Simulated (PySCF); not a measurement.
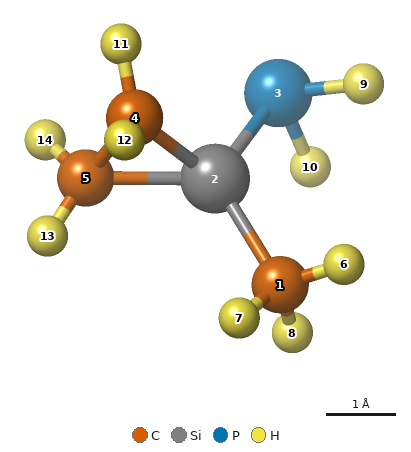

Starting structure of C₃H₉PSi. The picture is a ball-and-stick view, seen from a free direction.

The start comes from GFN2-xTB. Its atoms were then displaced at random by about 0.01 Å.

Method: PySCF 2.14.0, density-fitted response routines, PBE0-D3(BJ)/def2-SVP geometry optimisation, gas phase.

```xyz
14

C     1.1722   -1.3945   -0.5134
Si    0.1566    0.1670    0.0133
P     1.2180    2.0907    0.4033
C    -1.4335   -0.0759    0.9369
C    -1.6425    0.3091   -0.5444
H     1.8762   -1.6392    0.2374
H     0.5014   -2.2171   -0.6746
H     1.7054   -1.1780   -1.4478
H     2.1794    1.5193    1.2657
H     2.0714    1.9757   -0.6774
H    -1.8159    0.6483    1.6698
H    -1.7911   -1.0725    1.2058
H    -2.0989   -0.4328   -1.1798
H    -2.1060    1.2848   -0.7025
```

Question: Where does the relaxation end?

Answer: The largest move after the best rigid fit is that of H10, 0.10 Å. By element the largest moves are H 0.10 Å, C 0.05 Å, P 0.05 Å, Si 0.03 Å. Among the contacts that change: C1–Si2 1.936 → 1.872 Å, P3–H10 1.382 → 1.430 Å, C1–H6 1.058 → 1.101 Å, C1–H7 1.074 → 1.101 Å. Among the angles between lasting bonds that change: Si2–C4–H11 123.0° → 119.6°, H11–C4–H12 108.9° → 112.2°, Si2–C5–H13 121.7° → 118.7°. After 8 geometry steps the energy has fallen by 0.158 eV. The run took 86 s on 1 thread of Arm Neoverse N1 (shared host).

History of the run:

```csv
step,"E − E(0), eV"
0,0.0000
1,-0.1419
2,-0.1542
3,-0.1557
4,-0.1562
5,-0.1567
6,-0.1571
7,-0.1574
8,-0.1575
```

Final geometry:

```xyz
14

C     1.1350   -1.3598   -0.5013
Si    0.1443    0.1383    0.0270
P     1.1962    2.0747    0.4431
C    -1.4642   -0.0916    0.9359
C    -1.6203    0.3151   -0.5415
H     1.8888   -1.6248    0.2558
H     0.4620   -2.2205   -0.6374
H     1.6555   -1.1717   -1.4527
H     2.2111    1.4900    1.2643
H     2.0063    2.0283   -0.7349
H    -1.7727    0.6474    1.6835
H    -1.7821   -1.1069    1.2005
H    -2.0345   -0.4449   -1.2143
H    -2.0327    1.3112   -0.7357
```

The end point in the same view:

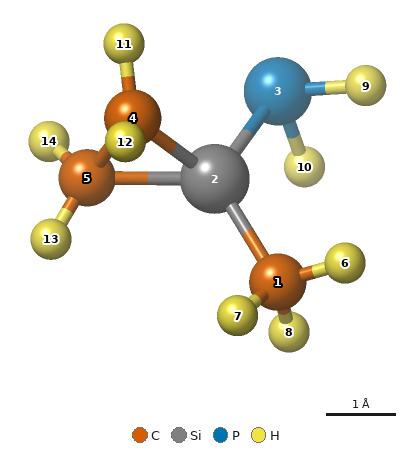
